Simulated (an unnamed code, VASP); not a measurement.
## NaCu: VASP beside the unnamed code

Wanted: the spread between two codes on one cell, functional and k mesh. The cell is generated by rule, not measured, and may not be a known phase.

Calculated with the unnamed code; plane waves, with VASP 6.6.1 beside it; relaxation of cell and atoms at PBE.

## Step 1: The starting structure

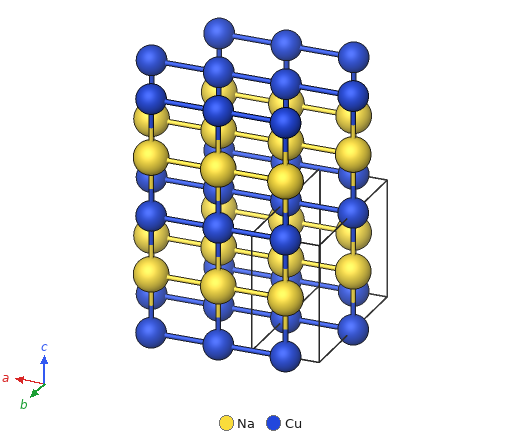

Start, viewed from a free direction; sodium yellow, copper blue. 3×1×2 cells are drawn. This picture shows the conventional cell, with its axes. Some periodic images of atoms are drawn too.

Structure file:

```xyz
2
Lattice="1.2978 -3.0664 0.0000 1.2978 3.0664 0.0000 0.0000 0.0000 4.5534" Properties=species:S:1:pos:R:3 pbc="T T T"
Na    1.2978    0.0000    2.2767
Cu    1.2978    0.0000    0.0000
```

## Step 2: VASP: relaxation of cell and atoms, PBE

The relaxed volume is the usual yardstick between codes: its relative difference is about their pressure difference at one cell divided by the bulk modulus.

Lines of VASP's logs that name or quote its potential files are left out.

Contents of INCAR:

```
SYSTEM = NaCu
PREC = Accurate
ENCUT = 400
EDIFF = 1E-06
NELM = 100
ISMEAR = -1
SIGMA = 0.05
LREAL = .FALSE.
ALGO = Normal
GGA = PE
LORBIT = 11
LWAVE = .FALSE.
LCHARG = .FALSE.
IBRION = 2
NSW = 60
ISIF = 3
EDIFFG = -0.01
```

Contents of POSCAR:

```
NaCu
1.0
    1.2978101700     -3.0664050700      0.0000000000
    1.2978101700      3.0664050700      0.0000000000
    0.0000000000      0.0000000000      4.5533635900
Na Cu
1 1
Direct
    0.5000000000      0.5000000000      0.5000000000
    0.5000000000      0.5000000000      0.0000000000
```

Contents of KPOINTS:

```
Automatic mesh
0
Gamma
8 8 4
0 0 0
```

The projector-augmented-wave data sets are Na_pv and Cu (PBE family, release 64).

The run is started by

```
$ mpirun -np 1 vasp_std
```

Numbers of over 12 decimals in the logs are rounded to 6 here.

What it wrote:

```text
[banner, memory and clock lines left out]
running    1 mpi-ranks, on    1 nodes
 distrk:  each k-point on    1 cores,    1 groups
 distr:  one band on    1 cores,    1 groups

 POSCAR found type information on POSCAR NaCu
 POSCAR found :  2 types and       2 ions
 LDA part: xc-table for (Slater+PW92), standard interpolation
 POSCAR, INCAR and KPOINTS ok, starting setup
 FFT: planning ... GRIDC
 FFT: planning ... GRID_SOFT
 FFT: planning ... GRID
 WAVECAR not read
 entering main loop
       N       E                     dE             d eps       ncg     rms          rms(c)
DAV:   1     0.109242213753E+03    0.10924E+03   -0.81805E+03  1638   0.162E+03
DAV:   2    -0.191685095451E-01   -0.10926E+03   -0.10295E+03  1648   0.315E+02
DAV:   3    -0.366813421005E+01   -0.36490E+01   -0.36104E+01  2028   0.798E+01
DAV:   4    -0.372387176028E+01   -0.55738E-01   -0.55731E-01  1873   0.916E+00
DAV:   5    -0.372576156196E+01   -0.18898E-02   -0.18898E-02  2289   0.173E+00    0.602E+00
DAV:   6    -0.377926738549E+01   -0.53506E-01   -0.70084E+00  1801   0.647E+01    0.434E+00
DAV:   7    -0.325997391465E+01    0.51929E+00   -0.18157E+00  1948   0.313E+01    0.444E-01
DAV:   8    -0.326203091922E+01   -0.20570E-02   -0.16962E-01  2234   0.796E+00    0.104E+00
DAV:   9    -0.324291511670E+01    0.19116E-01   -0.57813E-02  1906   0.571E+00    0.134E-01
DAV:  10    -0.324274453094E+01    0.17059E-03   -0.18046E-03  2515   0.610E-01    0.297E-02
DAV:  11    -0.324271418404E+01    0.30347E-04   -0.10706E-04  2063   0.225E-01    0.551E-03
DAV:  12    -0.324271527164E+01   -0.10876E-05   -0.69687E-06  1809   0.343E-02    0.308E-03
DAV:  13    -0.324271511287E+01    0.15877E-06   -0.25583E-07   984   0.117E-02
   1 F= -.32427151E+01 E0= -.32401979E+01  d E =-.324272E+01
[... from here on, the cycles between the ionic steps are left out ...]
   2 F= -.38572304E+01 E0= -.38548408E+01  d E =-.614515E+00
   3 F= -.38612609E+01 E0= -.38580974E+01  d E =-.618546E+00
   4 F= -.38623792E+01 E0= -.38594783E+01  d E =-.619664E+00
   5 F= -.39026128E+01 E0= -.38995446E+01  d E =-.402336E-01
   6 F= -.39780722E+01 E0= -.39743835E+01  d E =-.115693E+00
   7 F= -.39795833E+01 E0= -.39755275E+01  d E =-.117204E+00
   8 F= -.39795846E+01 E0= -.39755760E+01  d E =-.117205E+00
   9 F= -.39804557E+01 E0= -.39765055E+01  d E =-.871063E-03
  10 F= -.39804569E+01 E0= -.39765146E+01  d E =-.872305E-03
  11 F= -.39804587E+01 E0= -.39765146E+01  d E =-.874097E-03
 curvature:  -0.62 expect dE=-0.472E-04 dE for cont linesearch -0.729E-07
 trial: gam= 0.07757 g(F)=  0.778E-58 g(S)=  0.760E-04 ort = 0.996E-05 (trialstep = 0.176E+01)
 search vector abs. value=  0.826E-04
 bond charge predicted
       N       E                     dE             d eps       ncg     rms          rms(c)
DAV:   1    -0.398174828296E+01   -0.12895E-02   -0.31331E-02  2056   0.292E+00    0.271E-01
DAV:   2    -0.398131815443E+01    0.43013E-03   -0.72014E-03  1941   0.207E+00    0.190E-01
DAV:   3    -0.398067827002E+01    0.63988E-03   -0.24983E-03  2011   0.122E+00    0.945E-02
DAV:   4    -0.398052679786E+01    0.15147E-03   -0.18540E-04  2200   0.296E-01    0.104E-02
DAV:   5    -0.398052460707E+01    0.21908E-05   -0.14872E-05  2466   0.643E-02    0.344E-03
DAV:   6    -0.398052442082E+01    0.18624E-06   -0.84975E-07   942   0.214E-02
  12 F= -.39805244E+01 E0= -.39766814E+01  d E =-.657191E-04
 trial-energy change:   -0.000066  1 .order   -0.000078   -0.000135   -0.000021
 step:   2.0741(harm=  2.0741)  dis= 0.00000  next Energy=    -3.980538 (dE=-0.796E-04)
 reached required accuracy - stopping structural energy minimisation
```

Hardware: 1 MPI rank of AMD EPYC 7R43 (Zen 3), shared host.

Parts of OUTCAR (step 2):

```text
ion  position               nearest neighbor table
   1  0.500  0.500  0.500-   2 2.28   2 2.28
   2  0.500  0.500  0.000-   1 2.28   1 2.28

  LATTYP: Found a base centered orthorhombic cell.
 ALAT       =     2.5956203400
 B/A-ratio  =     2.3627531521
 C/A-ratio  =     1.7542486934

 Subroutine GETGRP returns: Found  8 space group operations
 (whereof  8 operations were pure point group operations)

The static configuration has the point symmetry D_2h.

 Found     63 irreducible k-points:

   k-points           NKPTS =     63   k-points in BZ     NKDIM =     63   number of bands    NBANDS=     13

   dimension x,y,z NGX =    24 NGY =   24 NGZ =   30
   dimension x,y,z NGXF=    48 NGYF=   48 NGZF=   60

   ENCUT  =  400.0 eV  29.40 Ry    5.42 a.u.   5.43  5.43  7.43*2*pi/ulx,y,z

   NELECT =      18.0000    total number of electrons

 k-points in reciprocal lattice and weights: Automatic mesh
   0.00000000  0.00000000  0.00000000       0.004
   0.12500000  0.00000000  0.00000000       0.016
   0.25000000  0.00000000  0.00000000       0.016
   0.37500000  0.00000000  0.00000000       0.016
   0.50000000  0.00000000  0.00000000       0.008
   0.12500000  0.12500000  0.00000000       0.008
   0.25000000  0.12500000  0.00000000       0.016
   0.37500000  0.12500000  0.00000000       0.016
   0.50000000  0.12500000  0.00000000       0.016
[...]
-0.37500000  0.37500000  0.50000000       0.008
   0.50000000  0.50000000  0.50000000       0.004

 average (electrostatic) potential at core
       1 -47.6477       2 -67.4744

 E-fermi :   3.3813

 k-point     1 :       0.0000    0.0000    0.0000
  band No.  band energies     occupation
    ...
      6       0.8728      2.00000
      7       1.3115      2.00000
      8       1.4902      2.00000
      9       1.5558      2.00000
     10       2.6941      2.00000
     11       3.9084      0.00005
     12      17.4743      0.00000
     13      17.6244      0.00000

 k-point     2 :       0.1250    0.0000    0.0000
  band No.  band energies     occupation
    ...
      6       0.9454      2.00000
      7       1.2256      2.00000
      8       1.2683      2.00000
      9       1.4791      2.00000
     10       3.3551      1.25573
     11       4.2421      0.00000
     12      17.2739      0.00000
     13      17.4130      0.00000

 k-point     3 :       0.2500    0.0000    0.0000
  band No.  band energies     occupation
    ...
      5       0.7070      2.00000
      6       0.8451      2.00000
      7       1.0003      2.00000
      8       1.4194      2.00000
      9       1.4323      2.00000
     10       4.7890      0.00000
     11       5.2953      0.00000
     12      12.8156      0.00000
     13      15.8910      0.00000

  Total       -0.0117314      0.0014186     -0.0070607      0.0000000      0.0000000      0.0000000
  in kB       -0.5104228      0.0617223     -0.3072045      0.0000000      0.0000000      0.0000000
  external PRESSURE =      -0.2519683 kB  Pullay stress =       0.0000000 kB

  energy-cutoff  :      400.00
  volume of cell :       36.82
      direct lattice vectors                 reciprocal lattice vectors
     1.332660867 -2.545816345  0.000000000     0.375189227 -0.196400656  0.000000000
     1.332660867  2.545816345  0.000000000     0.375189227  0.196400656  0.000000000
     0.000000000  0.000000000  5.426901782     0.000000000  0.000000000  0.184267201

 POSITION                                       TOTAL-FORCE (eV/Angst)
 -----------------------------------------------------------------------------------
      1.33266      0.00000      2.71345        -0.000000     -0.000000      0.000000
      1.33266      0.00000      0.00000         0.000000      0.000000      0.000000
 -----------------------------------------------------------------------------------
    total drift:                               -0.000000     -0.000000     -0.000000

  FREE ENERGIE OF THE ION-ELECTRON SYSTEM (eV)
  ---------------------------------------------------
  free  energy   TOTEN  =        -3.9805244208 eV

  energy  without entropy=       -3.9728383817  energy(sigma->0) =       -3.97668140

 reached required accuracy - stopping structural energy minimisation

 total charge
# of ion       s       p       d       tot
------------------------------------------
    1        0.140   5.995   0.000   6.134
    2        0.412   0.199   9.193   9.804
--------------------------------------------------
tot          0.552   6.194   9.193  15.939

[... 3 further parts left out ...]
```

CONTCAR:

```
NaCu
   1.00000000000000
     1.3326608668840099   -2.5458163448756532    0.0000000000000000
     1.3326608668840099    2.5458163448756532    0.0000000000000000
     0.0000000000000000    0.0000000000000000    5.4269017815140979
  Na              Cu
     1     1
Direct
     0.5000000000000000    0.5000000000000000    0.5000000000000000
     0.5000000000000000    0.5000000000000000    0.0000000000000000
```

## Step 3: unnamed code: relaxation of cell and atoms, PBE

The unnamed code runs on its default PAW (the set named soft_2) files.

The same cell, functional, mesh and smearing now go to the unnamed code, which takes its cutoff from its data sets.

Contents of input.yaml:

```yaml
crystal:
  lattice:
    - [1.29781017, -3.06640507, 0.0]
    - [1.29781017, 3.06640507, 0.0]
    - [0.0, 0.0, 4.55336359]
  atoms:
    - { symbol: Na, position: [0.5, 0.5, 0.5] }
    - { symbol: Cu, position: [0.5, 0.5, 0.0] }
hamiltonian:
  xc: pbe
  pseudopotentials: { kind: paw }
kpoints:
  mp_grid: { grid: [8, 8, 4] }
scf:
  occupations: { method: fermi_dirac, width: 0.05 }
relax:
  f_tol: 0.01
  max_steps: 60
  cell: { stress_tol: 0.05 }
output:
  forces: true
  stress: true
```

The run is started by

```
$ dft run input.yaml --threads 4 --pin off --max-ram 9216MiB --backend cpu --events-out ev --progress --plain --runs-dir out
```

What it wrote:

```text
Engine: dft, x86_64-unknown-linux-gnu
Pseudopotentials: kind: paw
Pseudopotential: Na, paw, valence charge 9, recommended cutoff 420 eV (normal), Na.paw
Pseudopotential: Cu, paw, valence charge 19, recommended cutoff 420 eV (normal), Cu.paw
Functional definition: PBE
  parameter kappa = 0.804
  parameter beta = 0.066725
  exchange = pbe_x(kappa = kappa, mu = beta*pi^2/3)
  correlation = pbe_c(beta = beta)
Crystal: 2 atoms, lattice volume = 36.241 Å³
Basis set: ecut = 420 eV, 737 PW (Γ), exchange–correlation on 48×48×64 points (8 copies of the dense FFT grid, shifted against one another)
Bands: 18, of which v1, the nominal top of the filled ones, is band 14 counted from 1 (13 counted from 0)
Symmetry: 8 space group operations
Space group: Cmmm (ITA 65), of the structure as read, at distance tolerance 3.3e-5 Å
k-points: 63 of 256
Non-local potential: Na, projectors of the file, l = 0: 3, l = 1: 2, l = 2: 1
Non-local potential: Cu, projectors of the file, l = 0: 3, l = 1: 2, l = 2: 3, l = 3: 1
PAW form: soft (Blöchl's): semilocal exchange-correlation on the pseudo side does not see the compensation charge
PAW one-centre angular grid: Na, 110 points (default); XC on 64 Gauss nodes
PAW one-centre angular grid: Cu, 590 points (default); XC on 64 Gauss nodes
Initial density: superposition of atomic densities (neutral atoms: chi_scale 0, normalization atom), corrected by the library's trained network
Initial wavefunctions: pseudopotential atomic-orbital guess
Functional: x = pbe(κ = 0.804, μ = 0.219515), c = pbe(β = 0.066725)
SCF iter   1: F=—  HF=-8109.782804 eV  |F-HF|=—  |Δ(HF+E_count)|=         —  Δρ=2.98e-3  dr2=4.93e-3  ethr=1.77e-3  ⟨swp⟩=5.4  Hψ=4998  notcnv=0
preconditioner: auto → none  [insulator: Δε(μ)=0.181 eV  Ē_g=15.604 eV  σ=0.050 eV  W_gap=0.54  n_scr=8 (ndim 8)  ℏωp=26.2 eV  f_vac=0.005  D(μ)=0.64/eV (n_scr^D=2)  ε∞_Penn≈3.8]
SCF iter   2: F=—  HF=-8109.781359 eV  |F-HF|=—  |Δ(HF+E_count)|=   1.45e-3  Δρ=1.53e-3  dr2=6.04e-4  ethr=1.76e-5  ⟨swp⟩=2.1  Hψ=2188  notcnv=0
SCF iter   3: F=—  HF=-8109.781257 eV  |F-HF|=—  |Δ(HF+E_count)|=   1.02e-4  Δρ=7.66e-4  dr2=1.27e-4  ethr=2.16e-6  ⟨swp⟩=2.0  Hψ=1614  notcnv=0
SCF iter   4: F=—  HF=-8109.781232 eV  |F-HF|=—  |Δ(HF+E_count)|=   2.52e-5  Δρ=1.35e-4  dr2=4.33e-6  ethr=4.54e-7  ⟨swp⟩=2.0  Hψ=1501  notcnv=0
SCF iter   5: F=—  HF=-8109.781077 eV  |F-HF|=—  |Δ(HF+E_count)|=   1.55e-4  Δρ=2.21e-5  dr2=8.64e-8  ethr=3.57e-10  ⟨swp⟩=3.9  Hψ=4911  notcnv=0
SCF iter   6: F=-8109.781077 eV  HF=-8109.781077 eV  |F-HF|=2.04e-9  |Δ(HF+E_count)|=   5.11e-8  Δρ=4.58e-6  dr2=3.34e-9  ethr=3.09e-10  ⟨swp⟩=2.1  Hψ=4008  notcnv=0
SCF 1 converged in 6 iterations: F = -8109.781077 eV  dr2 = 3.34e-9
  greatest PAW one-centre occupation: 1.000 electrons in one spin orbital (limit 2), on the Cu atom at site 1 (counted from 0), in its partial waves of l = 0
relax step   1: F+E_penalty+E_count = -8109.78107708 eV  Δ(F+E_penalty+E_count) = +0.000e0 eV  max|allowed force component| = 1.578e-29 eV/Å  Δτ_max = 0.0000 Å  P = +9.298 GPa  Ω = 36.241 Å³  (6 SCF iters, dr2 threshold 1.00e-7 eV, accepted)
[... from here on, the SCF cycles and remarks between the steps are left out ...]
relax step   2: F+E_penalty+E_count = -8110.11123656 eV  Δ(F+E_penalty+E_count) = -3.302e-1 eV  max|allowed force component| = 4.497e-29 eV/Å  Δτ_max = 0.0000 Å  P = +5.990 GPa  Ω = 36.006 Å³  energy of the carried Pulay correction = +1.076e-5 eV  (6 SCF iters, dr2 threshold 2.00e-7 eV, accepted)
relax step   3: F+E_penalty+E_count = -8110.33856568 eV  Δ(F+E_penalty+E_count) = -2.273e-1 eV  max|allowed force component| = 7.889e-30 eV/Å  Δτ_max = 0.0000 Å  P = +3.157 GPa  Ω = 36.349 Å³  energy of the carried Pulay correction = -1.020e-4 eV  (8 SCF iters, dr2 threshold 2.00e-7 eV, accepted)
relax step   4: F+E_penalty+E_count = -8110.47007553 eV  Δ(F+E_penalty+E_count) = -1.315e-1 eV  max|allowed force component| = 0.000e0 eV/Å  Δτ_max = 0.0000 Å  P = +1.455 GPa  Ω = 36.097 Å³  energy of the carried Pulay correction = -8.970e-5 eV  (6 SCF iters, dr2 threshold 2.00e-7 eV, accepted)
relax step   5: F+E_penalty+E_count = -8110.50060832 eV  Δ(F+E_penalty+E_count) = -3.053e-2 eV  max|allowed force component| = 0.000e0 eV/Å  Δτ_max = 0.0000 Å  P = -0.724 GPa  Ω = 37.059 Å³  energy of the carried Pulay correction = -3.433e-4 eV  (6 SCF iters, dr2 threshold 2.00e-7 eV, accepted)
relax step   6: F+E_penalty+E_count = -8110.50271116 eV  Δ(F+E_penalty+E_count) = -2.103e-3 eV  max|allowed force component| = 9.466e-30 eV/Å  Δτ_max = 0.0000 Å  P = -0.032 GPa  Ω = 36.358 Å³  energy of the carried Pulay correction = -1.885e-4 eV  (6 SCF iters, dr2 threshold 2.00e-7 eV, accepted)
relax step   7: F+E_penalty+E_count = -8110.50274593 eV  Δ(F+E_penalty+E_count) = -3.477e-5 eV  max|allowed force component| = 6.311e-30 eV/Å  Δτ_max = 0.0000 Å  P = +0.059 GPa  Ω = 36.203 Å³  energy of the carried Pulay correction = -1.505e-4 eV  (6 SCF iters, dr2 threshold 7.27e-8 eV, rejected (line search))
relax step   8: F+E_penalty+E_count = -8110.50280896 eV  Δ(F+E_penalty+E_count) = -9.780e-5 eV  max|allowed force component| = 4.457e-29 eV/Å  Δτ_max = 0.0000 Å  P = -0.003 GPa  Ω = 36.276 Å³  energy of the carried Pulay correction = -1.700e-4 eV  (7 SCF iters, accepted)
relax step   9: F+E_penalty+E_count = -8110.51725521 eV  Δ(F+E_penalty+E_count) = -1.445e-2 eV  max|allowed force component| = 4.575e-29 eV/Å  Δτ_max = 0.0000 Å  P = +0.791 GPa  Ω = 36.276 Å³  stress off target by 2.11e0 GPa  SCF on the basis re-selected at this cell (its energy is not comparable with the rows above)  (8 SCF iters)
relax step  10: F+E_penalty+E_count = -8110.52114230 eV  Δ(F+E_penalty+E_count) = -3.887e-3 eV  max|allowed force component| = 3.787e-29 eV/Å  Δτ_max = 0.0000 Å  P = +0.302 GPa  Ω = 36.721 Å³  energy of the carried Pulay correction = -9.543e-5 eV  (6 SCF iters, dr2 threshold 2.00e-7 eV, accepted)
relax step  11: F+E_penalty+E_count = -8110.52169661 eV  Δ(F+E_penalty+E_count) = -5.543e-4 eV  max|allowed force component| = 3.155e-30 eV/Å  Δτ_max = 0.0000 Å  P = +0.029 GPa  Ω = 37.000 Å³  energy of the carried Pulay correction = -1.641e-4 eV  (6 SCF iters, dr2 threshold 2.00e-7 eV, accepted)
relax step  12: F+E_penalty+E_count = -8110.52181916 eV  Δ(F+E_penalty+E_count) = -1.225e-4 eV  max|allowed force component| = 3.155e-30 eV/Å  Δτ_max = 0.0000 Å  P = +0.016 GPa  Ω = 37.000 Å³  stress off target by 3.08e-2 GPa  SCF on the basis re-selected at this cell (its energy is not comparable with the rows above)  (6 SCF iters)
basis re-selected at this cell: Δ(F+E_penalty+E_count) = -1.225e-4 eV, ΔP = -0.013 GPa vs the last step (what re-selecting the basis moved, of the pressure what is left beyond the Pulay correction that the steps carried, after the strain that the cell walked since its last selection, with what the two solves' SCF thresholds leave and, on support functions, any second-order correction that the steps lacked; it is no measure of the basis error at this ecutwfc). The dense FFT grid was sized anew with the basis: this SCF ran on 20×20×40 points, the steps before it on 20×20×36, so part of this shift can come from that change (see relax.cell in the input reference). [rest of the remark cut]
SCF converged after 6 iterations
Free energy (F): -8110.521819 eV
Harris-Foulkes:  -8110.521819 eV  (|F-HF|=2.54e-10)
Internal energy: -8110.514280 eV  (E = F + TS)
E sigma→0 (E₀):  -8110.518050 eV
Entropy (-TS):   -0.007539 eV (-3.769 meV/atom)
Fermi energy:    7.690207 eV
--- Per-component energies (eV) ---
  E_band       = -712.277637
  E_kinetic    = 419.941871
  E_local      = -6716.631917  (includes V_loc(G=0)·N_el)
  E_nonlocal   = 510.352977
  E_hartree    = 2868.887307
  E_xc         = -126.683978
  E_vxc        = -163.110739  (∫ρ·V_xc dr)
  E_paw        = -1930.848080  (= ΣΔE_a)
  E_vpaw       = -500.604764  (= ΣTr[D̂ρ^β])
  E_aug_tail   = 0.000244  (compensation charges beyond the density's cutoff)
  E_ewald      = -3135.532706
  E_smearing   = -0.007539  (= −TS)
  E_closure    = 0.000000  (closes the sum)
  Σ components = -8110.521819   (vs F -8110.521819, Δ=0.00e0)
--- Forces (eV/Å), atoms counted from 1 ---
  atom   1  Na     0.00000000     0.00000000     0.00000000
  atom   2  Cu     0.00000000     0.00000000     0.00000000
  max |Σ_I F_I| component: 6.31e-30 eV/Å
--- Stress (GPa, compression-positive) ---
        0.030818       0.000000       0.000000
        0.000000      -0.002510       0.000000
        0.000000       0.000000       0.018468
  P = ⅓ Tr σ = 0.0156 GPa (0.156 kbar)
--- Relaxed structure (10 steps of the walk, 9 accepted, 2 SCFs on fresh bases) ---
  F+E_penalty+E_count = -8110.52181916 eV   max|allowed force component| = 3.155e-30 eV/Å   (the final SCF, on the basis selected at the relaxed cell)
  cell:  # Å, volume = 36.9996 Å³
    - [1.333682, -2.542952, 0.0]
    - [1.333682, 2.542952, 0.0]
    - [0.0, 0.0, 5.454777]
  atoms:
    - { symbol: Na, position: [0.5, 0.5, 0.5] }
    - { symbol: Cu, position: [0.5, 0.5, 0.0] }
```

The job ended after 14 s (4 threads of AMD EPYC 7R43, shared host; peak memory 0.4 GiB).

## Step 4: Comparison

Known differences besides the PAW data sets themselves: both relaxations stop at a tolerance, which leaves soft axes loose, and VASP keeps its plane-wave basis; the data sets hold 28 valence electrons in the unnamed code (default PAW (the set named soft_2) files) and 18 in VASP; the cutoff is 420 eV in the unnamed code and 400 eV in VASP; VASP leaves aspherical gradient terms in its spheres out (LASPH is not set), the unnamed code keeps them; the unnamed code adds a Pulay correction to the stress that steers its cell, VASP none. Total energies have different zeros and are not compared.

The two programs side by side:

```tsv
quantity	unnamed code	VASP	difference
volume (Å³)	37.00	36.82	+0.48 %
edge a after relaxation, in the typed setting (Å)	2.872	2.873	-0.07 %
edge c after relaxation, in the typed setting (Å)	5.455	5.427	+0.51 %
```

The walks stopped with 0.02 GPa left in the unnamed code and -0.03 GPa in VASP; each walk ends within a tolerance, so the volume difference is uncertain by about these residues over the bulk modulus, most in soft cells.

## Step 5: What came out

| Item | Value |
| --- | --- |
| difference in edge c after relaxation, in the typed setting (relaxation of cell and atoms, PBE) | 0.51 % |

What this shows: The difference in edge c after relaxation, in the typed setting is 0.51 % (relaxation of cell and atoms, PBE), within the 1.2 % picked in this series as the mark of a large difference, as far as the stopping tolerances let one tell. How closely two codes agree says nothing of how well the functional describes the real material.

[Lines on the potential files, build, host, timing and source positions are cut from VASP's logs without a mark.]

[Logs are printed without paths, hosts, clocks, repeated set-up lines and the standing remarks that a program may print on its own settings, such as how far it seeks lower states.]

[Hosts, paths, dates, database ids (printed as entryN), source tags and the programs' standing remarks are cut or masked in the printed files.]
